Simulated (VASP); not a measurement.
# From one sheet to two: 1T-TiSe2 monolayer, part 2 of 5

What are the lattice, gap and band positions of 1T-TiSe2 monolayer, and what does a second sheet change?

VASP 6.6.1, plane waves and PAW; the level of theory is named at each step.

So far. Step 2 (Relaxing the monolayer): The run ended after 8 ionic steps, 0.035 eV below its first step, once forces and stress met EDIFFG = -0.015. Step 3 (A second relaxation): The start already met the threshold, so nothing moved.

## Step 4: Potential and states of the slab

Level of this step: PBE with D3(BJ), no spin polarisation; plane waves and PAW (Ti, Se) (VASP).

A static run writes the electrostatic potential without exchange and correlation (LVHAR), which is flat in the vacuum and gives the level to count from. The dipole correction cancels the field that unlike faces would set up across the vacuum.

Input file INCAR:

```
SYSTEM = TiSe2
PREC = Normal
ENCUT = 350
EDIFF = 1E-06
NELM = 120
ISMEAR = 0
SIGMA = 0.03
LREAL = .FALSE.
ALGO = Fast
GGA = PE
IVDW = 12
NBANDS = 14
LASPH = .TRUE.
LORBIT = 11
LWAVE = .FALSE.
LCHARG = .TRUE.
IDIPOL = 3
LDIPOL = .TRUE.
DIPOL = 0.5 0.5 0.5
LVHAR = .TRUE.
LVACPOTAV = .TRUE.
NEDOS = 1500
LELF = .TRUE.
```

Input file POSCAR:

```
TiSe2
1.0
    3.4617157883      0.0000000000      0.0000000000
   -1.7308578941      2.9979338133      0.0000000000
    0.0000000000      0.0000000000     22.0000000000
Ti Se
1 2
Direct
    0.0000000000      0.0000000000      0.5000000000
    0.3333333333      0.6666666667      0.4284213843
    0.6666666667      0.3333333333      0.5715786157
```

Input file KPOINTS:

```
Automatic mesh
0
Gamma
12 12 1
0 0 0
```

Input file KPOINTS_OPT:

```
Line mode
14
Line-mode
Reciprocal
  0.00000000   0.00000000   0.00000000 GAMMA
  0.50000000   0.00000000   0.00000000 M

  0.50000000   0.00000000   0.00000000 M
  0.33333333   0.33333333   0.00000000 K

  0.33333333   0.33333333   0.00000000 K
  0.00000000   0.00000000   0.00000000 GAMMA
```

Potentials, in the order of the species: Ti and Se (PBE family, release 64).

Run with:

```sh
$ mpirun -np 4 vasp_std
```

The program printed:

```text
[banner, memory and clock lines left out]
running    4 mpi-ranks, on    1 nodes
 distrk:  each k-point on    4 cores,    1 groups
 distr:  one band on    1 cores,    4 groups

 POSCAR found type information on POSCAR TiSe
 POSCAR found :  2 types and       3 ions
 LDA part: xc-table for (Slater+PW92), standard interpolation
|                                                                             |
|           W    W    AA    RRRRR   N    N  II  N    N   GGGG   !!!           |
|           W    W   A  A   R    R  NN   N  II  NN   N  G    G  !!!           |
|           W    W  A    A  R    R  N N  N  II  N N  N  G       !!!           |
|           W WW W  AAAAAA  RRRRR   N  N N  II  N  N N  G  GGG   !            |
|           WW  WW  A    A  R   R   N   NN  II  N   NN  G    G                |
|           W    W  A    A  R    R  N    N  II  N    N   GGGG   !!!           |
|                                                                             |
|     The number of bands has been changed from the values supplied in        |
|     The orbitals not found in the WAVECAR file will be initialized with     |
|     random numbers, which is usually adequate. For correlated               |
|     calculations, however, you should redo the groundstate calculation.     |
|     I found NBANDS = 14. Now, NBANDS = 16.                                  |
|                                                                             |

 POSCAR, INCAR and KPOINTS ok, starting setup
 FFT: planning ... GRIDC
 FFT: planning ... GRID_SOFT
 FFT: planning ... GRID
 WAVECAR not read
 entering main loop
       N       E                     dE             d eps       ncg     rms          rms(c)
DAV:   1     0.966980622657E+02    0.96698E+02   -0.39118E+03   624   0.517E+02
DAV:   2    -0.660666609261E+01   -0.10330E+03   -0.93177E+02   824   0.132E+02
DAV:   3    -0.206769684260E+02   -0.14070E+02   -0.13779E+02   752   0.554E+01
DAV:   4    -0.210167068631E+02   -0.33974E+00   -0.33944E+00   776   0.104E+01
DAV:   5    -0.210225320850E+02   -0.58252E-02   -0.58246E-02   800   0.126E+00    0.152E+01
RMM:   6    -0.194601709266E+02    0.15624E+01   -0.10614E+01   674   0.195E+01    0.774E+00
RMM:   7    -0.189093649388E+02    0.55081E+00   -0.22002E+00   617   0.804E+00    0.805E+00
RMM:   8    -0.180647682162E+02    0.84460E+00   -0.13788E+00   668   0.747E+00    0.160E+00
RMM:   9    -0.180564401992E+02    0.83280E-02   -0.11322E-01   711   0.230E+00    0.111E+00
RMM:  10    -0.180403751486E+02    0.16065E-01   -0.33694E-02   720   0.108E+00    0.206E-01
RMM:  11    -0.180402931136E+02    0.82035E-04   -0.51455E-03   736   0.452E-01    0.169E-01
RMM:  12    -0.180404011691E+02   -0.10806E-03   -0.26380E-03   728   0.269E-01    0.147E-01
RMM:  13    -0.180403716053E+02    0.29564E-04   -0.49933E-04   730   0.136E-01    0.208E-02
RMM:  14    -0.180410340411E+02   -0.66244E-03   -0.46408E-04   724   0.846E-02    0.196E-02
RMM:  15    -0.180411326893E+02   -0.98648E-04   -0.67246E-05   748   0.364E-02    0.255E-02
RMM:  16    -0.180412349465E+02   -0.10226E-03   -0.22851E-05   722   0.251E-02    0.747E-03
RMM:  17    -0.180413362785E+02   -0.10133E-03   -0.12058E-05   712   0.146E-02    0.852E-03
RMM:  18    -0.180413489931E+02   -0.12715E-04   -0.26246E-06   612   0.991E-03    0.207E-03
RMM:  19    -0.180413677882E+02   -0.18795E-04   -0.13978E-06   581   0.324E-03    0.715E-04
RMM:  20    -0.180413718955E+02   -0.41073E-05   -0.23602E-07   488   0.187E-03    0.875E-04
RMM:  21    -0.180413729269E+02   -0.10314E-05   -0.78387E-08   424   0.136E-03    0.146E-04
RMM:  22    -0.180413733203E+02   -0.39343E-06   -0.12102E-08   286   0.878E-04
|                                                                             |
|           W    W    AA    RRRRR   N    N  II  N    N   GGGG   !!!           |
|           W    W   A  A   R    R  NN   N  II  NN   N  G    G  !!!           |
|           W    W  A    A  R    R  N N  N  II  N N  N  G       !!!           |
|           W WW W  AAAAAA  RRRRR   N  N N  II  N  N N  G  GGG   !            |
|           WW  WW  A    A  R   R   N   NN  II  N   NN  G    G                |
|           W    W  A    A  R    R  N    N  II  N    N   GGGG   !!!           |
|                                                                             |
|     Did not find any points to average over, which means that no vacuum     |
|     field-free region was found. Please increase the size of  your cell     |
|     in the dimension of the dipole correction to obtain accurate            |
|     workfunction values.                                                    |
|                                                                             |

   1 F= -.18971424E+02 E0= -.18971203E+02  d E =-.443225E-03
 Start KPOINTS_OPT (optional k-point list driver)
k-point batch [1-19\42]
       N       E                     dE             ncg
DAV:   1    -0.559648447393E+03   -0.57975E+04      616
DAV:   2    -0.216828105768E+04   -0.16086E+04      800
DAV:   3    -0.237373300018E+04   -0.20545E+03      752
DAV:   4    -0.237882392160E+04   -0.50909E+01      736
DAV:   5    -0.237890462268E+04   -0.80701E-01      736
DAV:   6    -0.237890654839E+04   -0.19257E-02      752
DAV:   7    -0.237890660897E+04   -0.60584E-04      816
DAV:   8    -0.237890661081E+04   -0.18350E-05      664
DAV:   9    -0.237890661093E+04   -0.12744E-06      488
[...]
k-point batch [39-42\42]
       N       E                     dE             ncg
DAV:   1     0.565082383752E+04   -0.24089E+03      128
DAV:   2     0.536426799520E+04   -0.28656E+03      152
DAV:   3     0.532613099493E+04   -0.38137E+02      168
DAV:   4     0.532478595876E+04   -0.13450E+01      136
DAV:   5     0.532476186084E+04   -0.24098E-01      144
DAV:   6     0.532476107982E+04   -0.78102E-03      144
DAV:   7     0.532476104698E+04   -0.32841E-04      152
DAV:   8     0.532476104570E+04   -0.12781E-05      144
DAV:   9     0.532476104564E+04   -0.55066E-07       64
```

Run time: 14 s. Hardware: 4 MPI ranks of Intel Xeon Platinum 8488C (Sapphire Rapids), shared host; peak memory 0.57 GiB; 44 s of CPU time.

OUTCAR, selected parts (step 4):

```text
The static configuration has the point symmetry D_3d.

 Found     19 irreducible k-points:

   k-points           NKPTS =     19   k-points in BZ     NKDIM =     19   number of bands    NBANDS=     16

   NELECT =      16.0000    total number of electrons

 E-fermi :  -2.8642

 k-point     1 :       0.0000    0.0000    0.0000
  band No.  band energies     occupation
    ...
      2     -15.7268      2.00000
      3      -7.4498      2.00000
      4      -4.8481      2.00000
      5      -4.8481      2.00000
      6      -4.3978      2.00000
      7      -2.3059      0.00000
      8      -2.3059      0.00000
      9      -2.1173      0.00000
     10      -2.1173      0.00000
     11      -2.0890      0.00000
    ...

 k-point     2 :       0.0833    0.0000    0.0000
  band No.  band energies     occupation
    ...
      3      -7.3523      2.00000
      4      -5.2524      2.00000
      5      -4.8289      2.00000
      6      -4.0915      2.00000
      7      -3.0904      2.00000
      8      -2.7588      0.00000
      9      -2.2156      0.00000
     10      -1.7133      0.00000
     11      -1.6884      0.00000
     12       0.3526      0.00000
    ...

 Edisp (eV)   -0.93005

  Total       0.00659     0.00659    -0.03977     0.00000    -0.00000    -0.00000
  in kB       0.04628     0.04628    -0.27907     0.00000    -0.00000    -0.00000
  external pressure =       -0.06 kB  Pullay stress =        0.00 kB

 POSITION                                       TOTAL-FORCE (eV/Angst)
 -----------------------------------------------------------------------------------
      0.00000      0.00000     11.00000        -0.000000      0.000000      0.000000
     -0.00000      1.99862      9.42527         0.000000     -0.000000      0.008588
      1.73086      0.99931     12.57473        -0.000000      0.000000     -0.008588
 -----------------------------------------------------------------------------------
    total drift:                                0.000000      0.000000      0.000000

  FREE ENERGIE OF THE ION-ELECTRON SYSTEM (eV)
  ---------------------------------------------------
  free  energy   TOTEN  =       -18.9714241326 eV

  energy  without entropy=      -18.9709809078  energy(sigma->0) =      -18.97120252

 vacuum level on the upper side and lower side of the slab         2.439         2.439

[... 11 parts as in an earlier step ...]

[... 3 further parts left out ...]
```

This step gave:

```
electronic cycles                          : 22
vacuum levels                              : 2.439, 2.439 eV
work functions of the upper and lower face : 5.303, 5.303 eV
```

The electronic bands at the labelled points (eV, zero at the Fermi level; # counts the bands kept):

```
point     #3     #4     #5     #6     #7    #8    #9   #10
    Γ  -1.98  -1.53   0.56   0.56   0.75  0.75  0.78  3.62
    M  -2.72  -2.20  -1.89  -0.86  -0.07  1.51  1.93  3.48
    K  -3.97  -2.74  -2.28  -2.28   1.35  1.52  1.52  3.02
    Γ  -1.98  -1.53   0.56   0.56   0.75  0.75  0.78  3.62
```

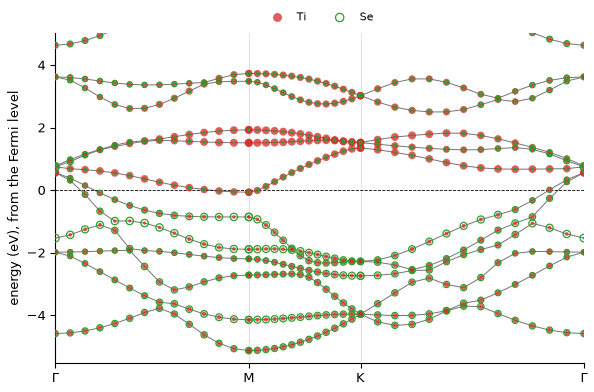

Electronic bands along the path; dots are coloured as in the legend, and their area grows with the weight.

Zero at the Fermi level. The planar average of the electrostatic potential by height:

```
height (Å)  planar average of the electrostatic potential (eV)
         0                                                5.30
         1                                                5.30
         2                                                5.30
         3                                                5.30
         4                                                5.30
         5                                                5.30
         6                                                5.30
         7                                                5.27
         8                                                4.63
         9                                               -6.08
        10                                               -6.48
        11                                               -3.59
        12                                               -6.48
        13                                               -6.08
        14                                                4.63
        15                                                5.27
        16                                                5.30
        17                                                5.30
        18                                                5.30
        19                                                5.30
        20                                                5.30
        21                                                5.30
```

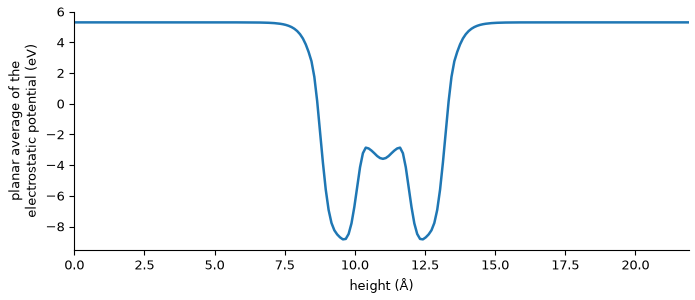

Planar average of the electrostatic potential against height.

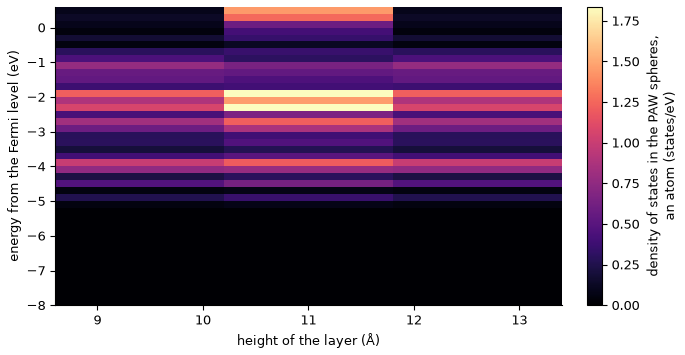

Density of states in the PAW spheres, an atom over height of the layer and energy from the Fermi level.

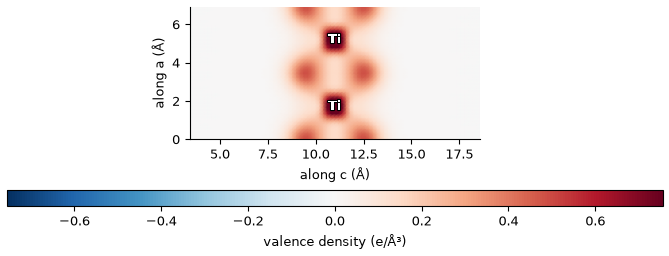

Valence density in the ca plane at fractional y = 0.000, with atoms of Ti within 0.2 Å of it. It is the smooth field of the valence electrons, not physical close to the nuclei. The map starts off the cell's origin, so that atoms lie inside it. The far vacuum is left out of the map.

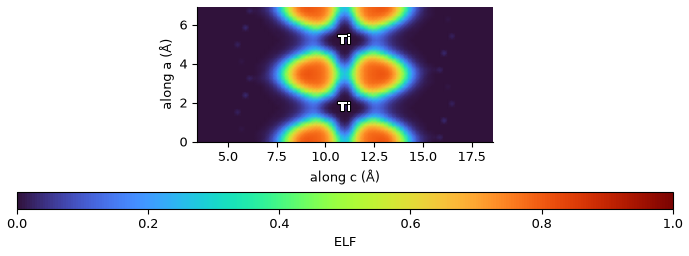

ELF in the ca plane at fractional y = 0.000, with atoms of Ti within 0.2 Å of it. It is the smooth field of the valence electrons, not physical close to the nuclei. The map starts off the cell's origin, so that atoms lie inside it. The far vacuum is left out of the map.

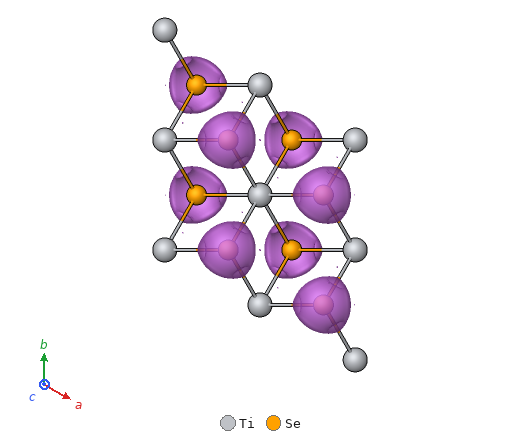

Surface of ELF = 0.85. 2×2×1 cells are drawn.

The map of layer states is cut here 0.5 eV above the Fermi level, so it leaves out the states above that.

The vacuum level lies 5.30 eV above the Fermi level at the upper face; both faces agree, as the slab has next to no dipole.

The program found no field-free point at its default tolerance, but its printed level agrees with the flat part of the planar average.

On this mesh the fine structure of the density of states is sampling noise, and high empty states may be cut by the number of bands.

## Step 5: The slab in a field, field -0.1

A field across the slab, with the atoms held, gives the electronic response: the dipole changes linearly with the field, and the energy has a linear term from the slab's own dipole and a quadratic one from its polarisability.

INCAR: that of step 4 with these lines changed.

```diff
@@ -15,3 +15,4 @@
 LWAVE = .FALSE.
-LCHARG = .TRUE.
+LCHARG = .FALSE.
+KPAR = 4
 IDIPOL = 3
@@ -19,5 +20,2 @@
 DIPOL = 0.5 0.5 0.5
-LVHAR = .TRUE.
-LVACPOTAV = .TRUE.
-NEDOS = 1500
-LELF = .TRUE.
+EFIELD = -0.1
```

POSCAR is that of step 4.

KPOINTS is that of step 4.

Run with:

```sh
$ mpirun -np 4 vasp_std
```

The program printed:

```text
[... set-up lines as in an earlier step ...]
 entering main loop
       N       E                     dE             d eps       ncg     rms          rms(c)
DAV:   1     0.103234857886E+03    0.10323E+03   -0.40155E+03   532   0.597E+02
DAV:   2    -0.566659687554E+01   -0.10890E+03   -0.10132E+03   750   0.151E+02
DAV:   3    -0.206088002017E+02   -0.14942E+02   -0.14470E+02   736   0.631E+01
DAV:   4    -0.210240017571E+02   -0.41520E+00   -0.41484E+00   646   0.126E+01
[...]
RMM:  19    -0.180429120877E+02   -0.31841E-04   -0.45852E-06   580   0.102E-02    0.244E-03
RMM:  20    -0.180429172398E+02   -0.51521E-05   -0.77544E-07   440   0.576E-03    0.255E-03
RMM:  21    -0.180429178023E+02   -0.56247E-06   -0.28657E-07   358   0.272E-03
   1 F= -.18972969E+02 E0= -.18972747E+02  d E =-.443226E-03
```

Wall time 10 s (4 MPI ranks); peak memory 0.74 GiB.

From OUTCAR (step 5):

```text
 Edisp (eV)   -0.93005

  Total       0.00750     0.00750    -0.04109     0.00000     0.00000     0.00000
  in kB       0.05263     0.05263    -0.28833     0.00000     0.00000     0.00000
  external pressure =       -0.06 kB  Pullay stress =        0.00 kB

 POSITION                                       TOTAL-FORCE (eV/Angst)
 -----------------------------------------------------------------------------------
      0.00000      0.00000     11.00000         0.000000     -0.000000      0.018844
     -0.00000      1.99862      9.42527         0.000000     -0.000000     -0.000827
      1.73086      0.99931     12.57473        -0.000000      0.000000     -0.018018
 -----------------------------------------------------------------------------------
    total drift:                               -0.000000      0.000000     -0.000012

  FREE ENERGIE OF THE ION-ELECTRON SYSTEM (eV)
  ---------------------------------------------------
  free  energy   TOTEN  =       -18.9729686146 eV

  energy  without entropy=      -18.9725253889  energy(sigma->0) =      -18.97274700

[... 2 parts as in an earlier step ...]

[... 1 further part left out ...]
[key lines of the parts left out:]
E-fermi :  -2.8646
```

This step gave:

```
electronic cycles : 21
Fermi energy      : -2.865 eV
dipole moment     : 0, 0, -0.03090 e·Å
```

VASP counts the dipole in electrons times Å, so a positive number points the physical dipole along −c. A positive EFIELD is likewise a physical field along −c.

Energy at zero smearing: -18.97275 eV.

## Step 6: The slab in a field, field 0.1

INCAR: that of step 5 with these lines changed.

```diff
@@ -20,2 +20,2 @@
 DIPOL = 0.5 0.5 0.5
-EFIELD = -0.1
+EFIELD = 0.1
```

POSCAR is that of step 5.

KPOINTS is that of step 5.

Run with:

```sh
$ mpirun -np 4 vasp_std
```

The program printed:

```text
[... set-up lines as in an earlier step ...]
 entering main loop
       N       E                     dE             d eps       ncg     rms          rms(c)
DAV:   1     0.103301099720E+03    0.10330E+03   -0.40128E+03   532   0.597E+02
DAV:   2    -0.590769953226E+01   -0.10921E+03   -0.10207E+03   760   0.150E+02
DAV:   3    -0.206272053362E+02   -0.14720E+02   -0.14444E+02   714   0.633E+01
DAV:   4    -0.210241179326E+02   -0.39691E+00   -0.39662E+00   664   0.123E+01
[...]
RMM:  19    -0.180429117642E+02   -0.29955E-04   -0.45248E-06   571   0.102E-02    0.251E-03
RMM:  20    -0.180429173915E+02   -0.56273E-05   -0.78059E-07   433   0.602E-03    0.271E-03
RMM:  21    -0.180429178011E+02   -0.40966E-06   -0.27765E-07   356   0.271E-03
   1 F= -.18972969E+02 E0= -.18972747E+02  d E =-.443226E-03
```

Wall time 10 s (4 MPI ranks); peak memory 0.72 GiB; 29 s of CPU time.

From OUTCAR (step 6):

```text
 Edisp (eV)   -0.93005

  Total       0.00754     0.00754    -0.04089     0.00000    -0.00000    -0.00000
  in kB       0.05292     0.05292    -0.28697     0.00000    -0.00000    -0.00000
  external pressure =       -0.06 kB  Pullay stress =        0.00 kB

 POSITION                                       TOTAL-FORCE (eV/Angst)
 -----------------------------------------------------------------------------------
      0.00000      0.00000     11.00000         0.000000      0.000000     -0.018844
     -0.00000      1.99862      9.42527        -0.000000      0.000000      0.018028
      1.73086      0.99931     12.57473        -0.000000     -0.000000      0.000816
 -----------------------------------------------------------------------------------
    total drift:                                0.000000     -0.000000      0.000009

  FREE ENERGIE OF THE ION-ELECTRON SYSTEM (eV)
  ---------------------------------------------------
  free  energy   TOTEN  =       -18.9729686134 eV

  energy  without entropy=      -18.9725253877  energy(sigma->0) =      -18.97274700

[... 2 parts as in an earlier step ...]

[... 1 further part left out ...]
[key lines of the parts left out:]
E-fermi :  -2.8647
```

This step gave:

| Item | Value |
| --- | --- |
| dipole moment | 0, 0, 0.03090 e·Å |

Energy at zero smearing: -18.97275 eV.

[end of part 2 of 5]

[Lines on the potential files, build, host, timing and source positions are cut from VASP's logs without a mark.]

[Logs are printed without paths, hosts, clocks, repeated set-up lines and the standing remarks that a program may print on its own settings, such as how far it seeks lower states.]

[Hosts, paths, dates, database ids (printed as entryN), source tags and the programs' standing remarks are cut or masked in the printed files.]

[Runs that stopped without an error message from VASP are left out.]

[In band tables of VASP the shares of atoms and orbitals are scaled to a sum of 1 inside the atoms' spheres.]
